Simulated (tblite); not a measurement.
# Run report: C$_{3}$H$_{8}$N$_{2}$Si, geometry relaxation

The run: geometry relaxation of C$_{3}$H$_{8}$N$_{2}$Si. Method and program: GFN2-xTB geometry optimisation, gas phase (tblite 0.8.0).

It belongs to a series of runs on one base structure; here: CH3 replaced by SiH3.

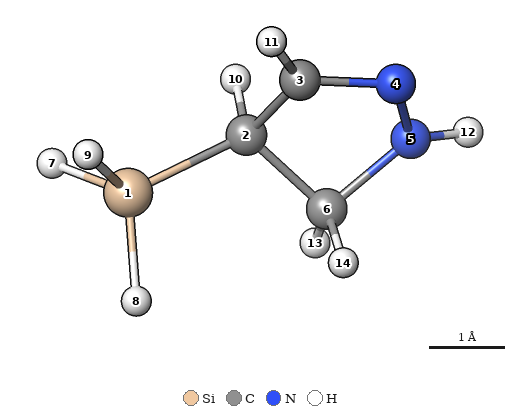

**Figure 1.** The starting structure (ball-and-stick view, seen at a tilt; atoms are numbered from 1 in the order of the input). Bond lengths as drawn: C–C 1.48 to 1.52 Å, C–H 1.08 to 1.13 Å, C–N 1.31 to 1.47 Å, C–Si 1.84 Å, H–N 1.04 Å, H–Si 1.46 to 1.49 Å and N–N 1.42 Å.

### Input file
```
{"job": {"kind": "relax", "xc": "GFN2-xTB", "basis": "xTB"}, "charge": 0, "multiplicity": 1}
Si     1.920900    -0.178700    -0.092700
C      0.176300     0.227200     0.334700
C     -0.441700     1.292800    -0.484100
N     -1.732500     1.070300    -0.554800
N     -2.034700    -0.102100     0.195600
C     -0.808500    -0.899300     0.078100
H      2.688900    -0.170700     1.178800
H      2.017400    -1.500800    -0.702400
H      2.597300     0.839100    -0.922600
H      0.072000     0.579900     1.401800
H      0.009700     2.134800    -0.978200
H     -2.918600    -0.349900     0.693300
H     -0.763000    -1.706400     0.814700
H     -0.784200    -1.236600    -0.984500
```

The first line tells a small driver script what to run in tblite; the rest is the geometry in Å.

Machine: 1 CPU thread, shared host.

Run as:
```bash
OMP_NUM_THREADS=1 python <driver script> task.json out
```

### Output
```
step      E/eV     max force
  0    -489.68672    3.201
  1    -489.91805    2.312
  2    -490.08552    0.936
  3    -490.15000    0.625
  4    -490.21387    0.552
  5    -490.24315    0.490
  6    -490.28765    0.521
  7    -490.31622    0.498
  8    -490.34353    0.483
  9    -490.36597    0.492
 10    -490.38987    0.508
 11    -490.42026    0.554
 12    -490.45812    0.488
 13    -490.48814    0.382
 14    -490.50338    0.285
 15    -490.51256    0.237
 16    -490.52095    0.244
 17    -490.52857    0.252
 18    -490.53498    0.225
 19    -490.54062    0.182
 20    -490.54583    0.244
 21    -490.55075    0.218
 22    -490.55626    0.183
 23    -490.56187    0.221
 24    -490.56847    0.236
 25    -490.57670    0.303
 26    -490.58677    0.273
 27    -490.59851    0.293
 28    -490.61188    0.332
 29    -490.62566    0.284
 30    -490.63818    0.305
 31    -490.64771    0.323
 32    -490.65477    0.419
 33    -490.66314    0.336
 34    -490.67239    0.715
 35    -490.68729    0.241
 36    -490.69574    0.299
 37    -490.70112    0.207
 38    -490.70657    0.194
 39    -490.71265    0.183
 40    -490.71522    0.346
 41    -490.71960    0.134
 42    -490.72084    0.112
 43    -490.72219    0.101
 44    -490.72385    0.084
 45    -490.72530    0.089
 46    -490.72649    0.079
 47    -490.72712    0.071
 48    -490.72755    0.066
 49    -490.72803    0.069
 50    -490.72872    0.071
 51    -490.72926    0.085
 52    -490.72975    0.099
 53    -490.73031    0.087
 54    -490.73092    0.067
 55    -490.73142    0.055
 56    -490.73177    0.056
 57    -490.73210    0.070
 58    -490.73249    0.080
 59    -490.73291    0.057
 60    -490.73325    0.042
 61    -490.73345    0.032
 62    -490.73359    0.036
 63    -490.73383    0.044
 64    -490.73407    0.044
 65    -490.73426    0.034
 66    -490.73441    0.035
 67    -490.73458    0.043
 68    -490.73480    0.043
 69    -490.73506    0.052
 70    -490.73537    0.055
 71    -490.73570    0.049
 72    -490.73609    0.053
 73    -490.73652    0.067
 74    -490.73698    0.062
 75    -490.73746    0.057
 76    -490.73800    0.073
 77    -490.73878    0.094
 78    -490.74004    0.165
 79    -490.74204    0.219
 80    -490.74478    0.208
 81    -490.74795    0.137
 82    -490.75086    0.125
 83    -490.75305    0.193
 84    -490.75110    0.305
 85    -490.75921    0.181
 86    -490.76256    0.129
 87    -490.76682    0.180
 88    -490.76963    0.136
 89    -490.77365    0.142
 90    -490.77612    0.128
 91    -490.77703    0.056
 92    -490.77792    0.066
 93    -490.77828    0.060
 94    -490.77857    0.054
 95    -490.77895    0.048
 96    -490.77926    0.044
 97    -490.77951    0.031
 98    -490.77969    0.025
 99    -490.77980    0.023
100    -490.77987    0.019
101    -490.77992    0.021
102    -490.77997    0.022
103    -490.78005    0.029
104    -490.78014    0.027
105    -490.78022    0.016
106    -490.78026    0.012
107    -490.78028    0.009
```

### Trajectory as extended XYZ (Å, eV, eV/Å), 7 of the 108 frames kept, from step=0 to step=107
```
14
Properties=species:S:1:pos:R:3:forces:R:3 step=0 energy=-489.68672
Si    1.9209   -0.1787   -0.0927    1.8680  -0.0460   0.2440
C     0.1763    0.2272    0.3347    0.6100  -0.0720   0.7310
C    -0.4417    1.2928   -0.4841   -3.1300  -0.5750  -0.3480
N    -1.7325    1.0703   -0.5548    0.2950   0.0560   1.3770
N    -2.0347   -0.1021    0.1956    0.0980   0.5960  -0.9370
C    -0.8085   -0.8993    0.0781   -1.0440   0.4330   0.8190
H     2.6889   -0.1707    1.1788   -0.1150  -0.1110  -0.2240
H     2.0174   -1.5008   -0.7024   -0.0350  -0.0160  -0.1040
H     2.5973    0.8391   -0.9226   -0.2570  -0.1580  -0.0110
H     0.0720    0.5799    1.4018    0.1380  -0.3950  -0.6250
H     0.0097    2.1348   -0.9782   -0.1180  -0.2070   0.1030
H    -2.9186   -0.3499    0.6933    1.3230   0.7280  -1.2950
H    -0.7630   -1.7064    0.8147   -0.0130   0.0190  -0.3290
H    -0.7842   -1.2366   -0.9845    0.3810  -0.2540   0.5980
14
Properties=species:S:1:pos:R:3:forces:R:3 step=18 energy=-490.53498
Si    2.0018   -0.1954   -0.1384   -0.0310  -0.0070  -0.0110
C     0.1914    0.2280    0.3111   -0.0410  -0.1200   0.0520
C    -0.5615    1.3307   -0.4062    0.0080  -0.0830   0.0350
N    -1.7983    1.0890   -0.5525    0.0150   0.1810  -0.0830
N    -2.1064   -0.2002   -0.1878    0.0880   0.1830   0.0970
C    -0.8455   -0.8918    0.1374    0.0420  -0.1330  -0.0450
H     2.7556   -0.2511    1.1225   -0.0340   0.0120  -0.0600
H     2.1000   -1.5152   -0.7752   -0.0890   0.1310  -0.0220
H     2.5732    0.8508   -0.9893   -0.0670  -0.0370  -0.0050
H     0.2079    0.5313    1.3677    0.0390   0.1110   0.0700
H    -0.1387    2.2743   -0.7105   -0.0530  -0.1400   0.0670
H    -2.8075   -0.2017    0.5491   -0.0030  -0.0140  -0.1920
H    -0.9643   -1.5508    0.9935    0.0680   0.0080   0.0920
H    -0.6084   -1.4983   -0.7435    0.0600  -0.0930   0.0050
14
Properties=species:S:1:pos:R:3:forces:R:3 step=36 energy=-490.69574
Si    1.9178   -0.1598   -0.2633    0.1150  -0.0470  -0.0220
C     0.2058    0.2182    0.4985   -0.0210  -0.0200  -0.0830
C    -0.4811    1.3439   -0.2286   -0.1700   0.0600   0.0650
N    -1.6338    1.0570   -0.6772    0.1080   0.0900   0.0230
N    -1.9214   -0.2547   -0.4673    0.2800  -0.0130   0.1040
C    -0.8575   -0.8849    0.3501   -0.0920  -0.0900  -0.0160
H     2.8586   -0.3157    0.8505    0.0090  -0.0350  -0.0460
H     1.8529   -1.3798   -1.0684   -0.0200  -0.0040   0.0320
H     2.3496    0.9466   -1.1166   -0.0090   0.0310   0.0220
H     0.3551    0.4841    1.5506   -0.0550   0.1090  -0.0360
H    -0.0500    2.3192   -0.3717   -0.0680  -0.0760   0.0120
H    -2.8803   -0.4029   -0.1846    0.0070  -0.0230  -0.0220
H    -1.2462   -1.2283    1.3209    0.0860   0.0060  -0.2020
H    -0.4700   -1.7431   -0.2152   -0.1700   0.0110   0.1680
14
Properties=species:S:1:pos:R:3:forces:R:3 step=54 energy=-490.73092
Si    1.8771   -0.1642   -0.3281    0.0010   0.0210  -0.0380
C     0.2189    0.2254    0.5550    0.0310   0.0580  -0.0080
C    -0.4857    1.3657   -0.1298    0.0420   0.0040   0.0090
N    -1.5584    1.0334   -0.7185   -0.0370  -0.0180   0.0050
N    -1.7610   -0.3084   -0.5917    0.0440   0.0030  -0.0040
C    -0.8642   -0.8588    0.4342    0.0080   0.0060  -0.0060
H     2.8969   -0.4098    0.6956   -0.0220  -0.0250  -0.0120
H     1.7111   -1.3415   -1.1785   -0.0040   0.0060   0.0030
H     2.2590    0.9957   -1.1342    0.0280  -0.0170   0.0060
H     0.4278    0.4732    1.5977   -0.0300   0.0210   0.0230
H    -0.1069    2.3691   -0.1768   -0.0200  -0.0160  -0.0080
H    -2.7395   -0.5557   -0.5348    0.0020   0.0060  -0.0010
H    -1.3894   -0.9978    1.3890   -0.0280  -0.0570   0.0220
H    -0.4866   -1.8269    0.0986   -0.0140   0.0070   0.0080
14
Properties=species:S:1:pos:R:3:forces:R:3 step=71 energy=-490.73570
Si    1.8625   -0.1635   -0.3313    0.0120   0.0120  -0.0200
C     0.2182    0.2549    0.5678    0.0320   0.0360  -0.0080
C    -0.4990    1.3778   -0.1302   -0.0170  -0.0040   0.0030
N    -1.5592    1.0208   -0.7289    0.0110  -0.0270  -0.0070
N    -1.7294   -0.3261   -0.6016    0.0050   0.0010   0.0410
C    -0.8481   -0.8471    0.4507    0.0350  -0.0100   0.0080
H     2.8708   -0.5103    0.6742   -0.0280  -0.0050   0.0050
H     1.6305   -1.3011   -1.2192    0.0020  -0.0010  -0.0160
H     2.3135    0.9897   -1.1099   -0.0050   0.0130   0.0350
H     0.4202    0.5175    1.6085    0.0130  -0.0020  -0.0030
H    -0.1472    2.3909   -0.1695   -0.0010  -0.0100  -0.0180
H    -2.7014   -0.6013   -0.5691   -0.0140   0.0210  -0.0030
H    -1.3858   -0.9911    1.3997   -0.0310   0.0140  -0.0110
H    -0.4462   -1.8113    0.1368   -0.0130  -0.0400  -0.0080
14
Properties=species:S:1:pos:R:3:forces:R:3 step=89 energy=-490.77365
Si    1.8474   -0.1433   -0.3409   -0.0120  -0.0810  -0.0720
C     0.2211    0.3246    0.5496   -0.0070   0.0650  -0.0030
C    -0.5296    1.3461   -0.2585   -0.0310   0.0060  -0.0610
N    -1.5758    0.8926   -0.8178    0.1030   0.0040   0.0130
N    -1.7013   -0.4380   -0.5502   -0.0170  -0.0020   0.0300
C    -0.8038   -0.8209    0.5481   -0.0100   0.0170   0.0040
H     2.6016   -1.0626    0.5193   -0.0270   0.0400  -0.0070
H     1.4815   -0.8296   -1.5848    0.0790   0.1040   0.0570
H     2.6051    1.0895   -0.5673   -0.0070  -0.0560  -0.0250
H     0.4329    0.7000    1.5527   -0.0140  -0.0230   0.0170
H    -0.2054    2.3570   -0.4231   -0.0150  -0.0380   0.0390
H    -2.6668   -0.7293   -0.4857   -0.0200  -0.0330   0.0120
H    -1.3437   -0.8900    1.5039    0.0000   0.0110   0.0130
H    -0.3639   -1.7967    0.3324   -0.0220  -0.0150  -0.0150
14
Properties=species:S:1:pos:R:3:forces:R:3 step=107 energy=-490.78028
Si    1.8524   -0.1401   -0.3427    0.0000  -0.0060   0.0030
C     0.2191    0.3329    0.5345   -0.0010   0.0090  -0.0010
C    -0.5372    1.3290   -0.2982    0.0000   0.0020  -0.0020
N    -1.5861    0.8600   -0.8369   -0.0010  -0.0010   0.0020
N    -1.7162   -0.4607   -0.5254    0.0040   0.0000   0.0010
C    -0.8044   -0.8146    0.5699    0.0010   0.0030  -0.0020
H     2.5147   -1.1662    0.4667   -0.0030  -0.0010  -0.0020
H     1.5402   -0.6595   -1.6712    0.0040  -0.0020  -0.0020
H     2.6867    1.0590   -0.4293   -0.0050   0.0000   0.0000
H     0.4295    0.7297    1.5299    0.0010   0.0010   0.0020
H    -0.2159    2.3354   -0.4858   -0.0010  -0.0010   0.0010
H    -2.6810   -0.7496   -0.4386   -0.0020   0.0010  -0.0030
H    -1.3319   -0.8589    1.5342    0.0010  -0.0030   0.0060
H    -0.3707   -1.7969    0.3707    0.0020  -0.0020  -0.0030
```

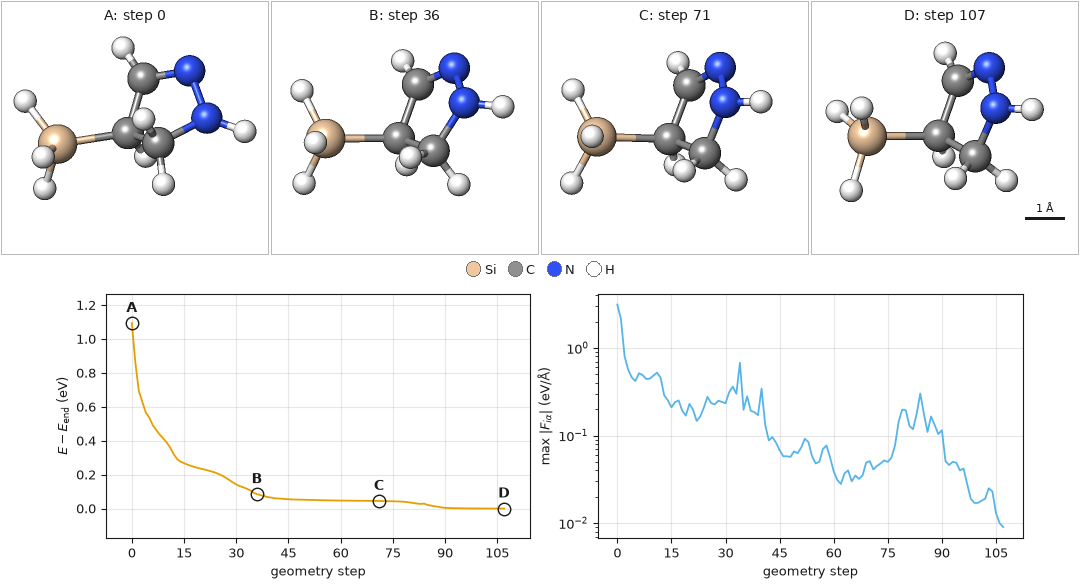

**Figure 2.** Frames of the relaxation (ball-and-stick view, seen at a tilt) above the curves, on which the letters mark them (steps are counted from 0).

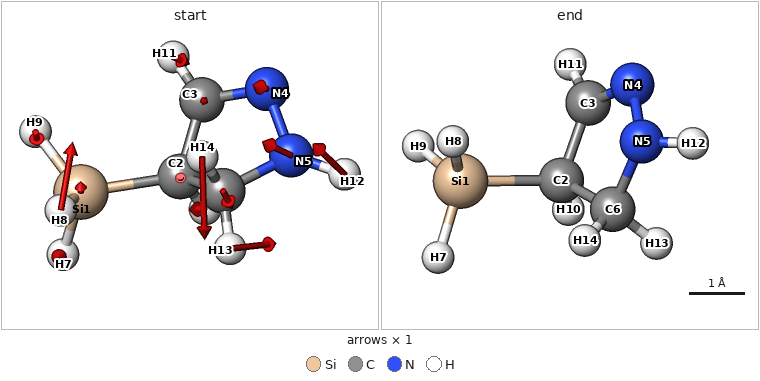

**Figure 3.** Before (left) and after (right) the relaxation, at one scale (ball-and-stick view, seen at a tilt). The red arrows give the displacements, at true length. H14 moves most after the best rigid fit: 1.60 Å. Largest moves by element: H 1.60 Å, N 0.85 Å, C 0.55 Å, Si 0.25 Å. Among the contacts that change: Si1–C2 1.841 → 1.913 Å, N4–N5 1.424 → 1.363 Å, C3–N4 1.312 → 1.269 Å, C2–H10 1.129 → 1.092 Å. Among the angles that change: N4–N5–H12 128.8° → 112.8°, C6–N5–H12 128.1° → 117.4°, N4–N5–C6 103.2° → 110.2°. Over 107 geometry steps the energy falls by 1.094 eV. Largest force component: 3.1 eV/Å at the start, 0.009 eV/Å at the end. (Atoms are counted from 1 in the order of the input.)

### Summary

- outcome: converged
- total energy: −490.7803 eV
- wall time: 0.91 s
- peak memory: 0.18 GiB

Hardware used: one thread of Arm Neoverse N1. The machine was shared with other jobs.
